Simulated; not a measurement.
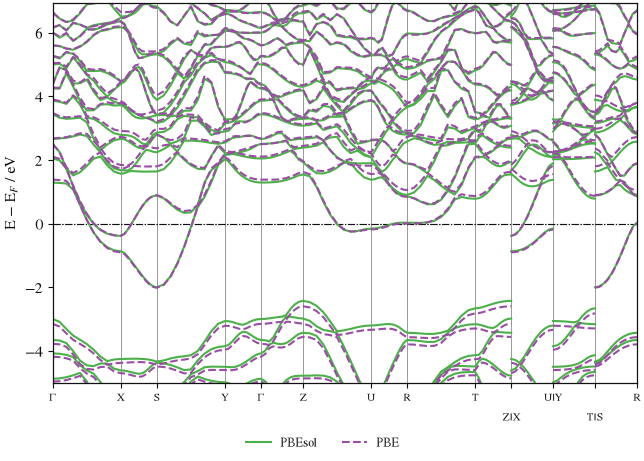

Band structures of KAl3H9, space group Pmm2 (No. 25), 13 atoms in the cell, by two methods on the same cell. Each is counted from its own Fermi level.

What changes from one method to the other?

Answer. Both give a metal. The 3 bands that come within 1 eV of the Fermi level differ by 0.06 eV on average and by 0.18 eV at most (at U).

Settings. PBEsol: DFT PBEsol, scalar-relativistic, plane waves, PAW, no spin polarisation, 10×6×8 k mesh, 420 eV cutoff, Gaussian smearing of 0.1 eV. PBE: DFT PBE, scalar-relativistic, plane waves, PAW, no spin polarisation, 10×6×8 k mesh, 420 eV cutoff, Gaussian smearing of 0.1 eV.

The structure is an invented one, so it need not be a known or stable phase.

Wall time of the runs with 13 atoms in the input: PBEsol single point, 52 s; PBE single point, 55 s. They ran on 4 threads of Arm Neoverse V2. This isn't a like-for-like benchmark. The hosts were shared, and the program was a development build.
